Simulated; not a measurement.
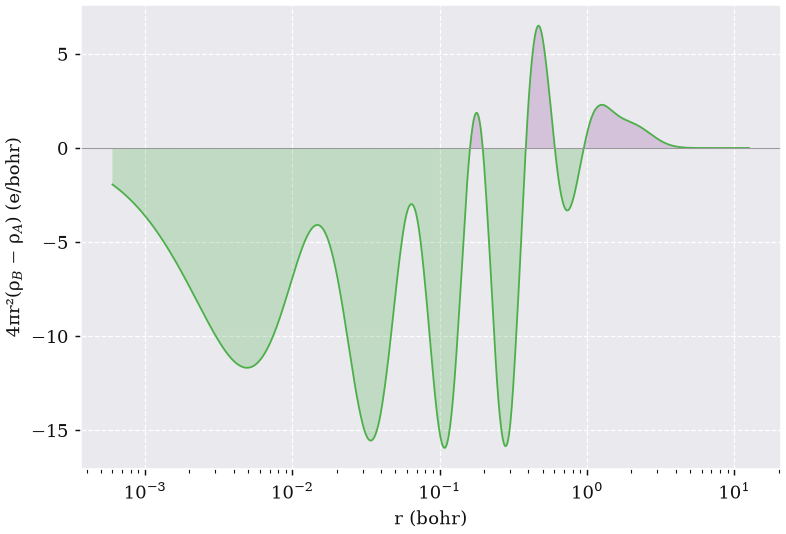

Two nuclei with the same 81 electrons, [Xe] 4f14 5d10 6s2 6p1 (high spin), were computed: Po³⁺; Ra⁷⁺. The calculation used the in-house radial solver at this level: scalar-relativistic Kohn-Sham, PBE, spin-polarised, spherical densities, finite nucleus.

The plot shows the radial density of run B less that of run A; on the logarithmic r axis, areas aren't charges.

### Which run is A and which is B? Where does the charge move?

A is Ra⁷⁺; B is Po³⁺. B holds 4.0 electrons more than A where the difference is positive (most at r = 0.47 bohr) and 4.0 electrons fewer where it is negative (most at r = 0.11 bohr), with no net change. The larger nuclear charge draws every shell in.

Time and hardware: of two timed runs behind this, the shorter took 0.45 s of wall time and the longer 0.55 s, on one thread (processor not recorded).
